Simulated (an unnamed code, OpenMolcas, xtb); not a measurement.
# How methods differ on CH8BNSi (SMILES BN(C)[SiH3])

The species is CH8BNSi (12 atoms), meant as a singlet with charge 0. SMILES: `BN(C)[SiH3]`. Geometry: relaxed at PBE0-D4/def2-TZVP.

Each level gives the HOMO–LUMO gap (eV). The values are calculated.

```
                                 level                    kind     program  value (eV)   CPU time
                              GFN0-xTB          semi-empirical         xtb        5.74          -
       HF/6-31G* (spherical functions)            Hartree–Fock     unnamed       14.93      2.2 s
    SVWN5/6-31G* (spherical functions)                     LDA     unnamed        5.90      4.6 s
      PBE/6-31G* (spherical functions)                     GGA  OpenMolcas        6.02          -
   r2SCAN/6-31G* (spherical functions)                meta-GGA     unnamed        6.60       12 s
     PBE0/6-31G* (spherical functions)           global hybrid  OpenMolcas        8.31          -
CAM-B3LYP/6-31G* (spherical functions)  range-separated hybrid     unnamed       10.88      8.6 s
 PBE-QIDH/6-31G* (spherical functions)           double hybrid     unnamed       12.41       11 s
```

The values span 5.74 to 14.93 eV. Orbital gaps aren't excitation energies, and those of double hybrids come from the SCF part alone; they tend to grow with the share of exact exchange. Times are those of the runs behind each value, whatever else they computed, on shared processors: orders of magnitude only.

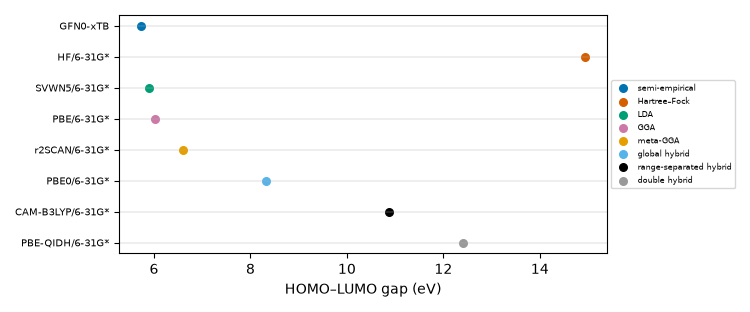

The values of the table, level by level.

Wall-clock times with 12 atoms in the input: unnamed code (5 runs), 2.2 to 12 s each on one thread of Arm Neoverse V1. The times give a sense of scale. The hosts were shared, so the times are rough. The unnamed code was a development build.
